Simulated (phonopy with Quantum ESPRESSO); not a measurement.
# Vibrational modes of CsH

CsH in the hexagonal space group P6₃/mmc. Drawn is one of the zone-centre modes. The arrows give direction and relative size of each atom's displacement. Modes computed with LDA in Quantum ESPRESSO and phonopy from the forces in 1 × 1 × 1 supercells with displaced atoms (6 × 6 × 4 k-points for the unit cell).

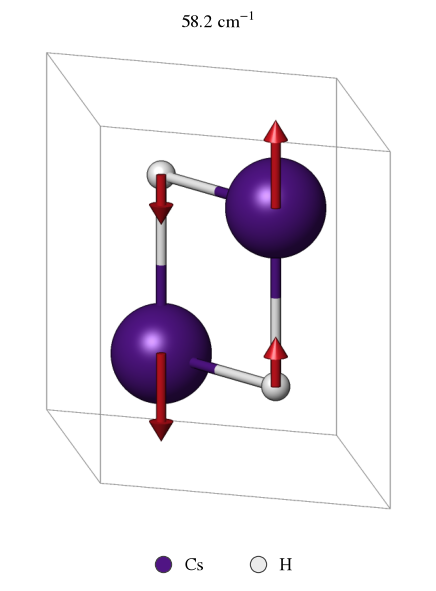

The mode at 58.2 cm⁻¹: Cs has 100 % of the kinetic energy.

This is a hypothetical crystal: its structure was drawn up for calculations, not measured.

Cost of the run (Quantum ESPRESSO, forces on displaced supercells, LDA, CsH, 4 atoms, k-mesh 6×6×4, supercell 1×1×1): 59 s of wall time on 2 threads of Arm Neoverse V2, shared host.

[This study's Quantum ESPRESSO runs used version 7.5.]
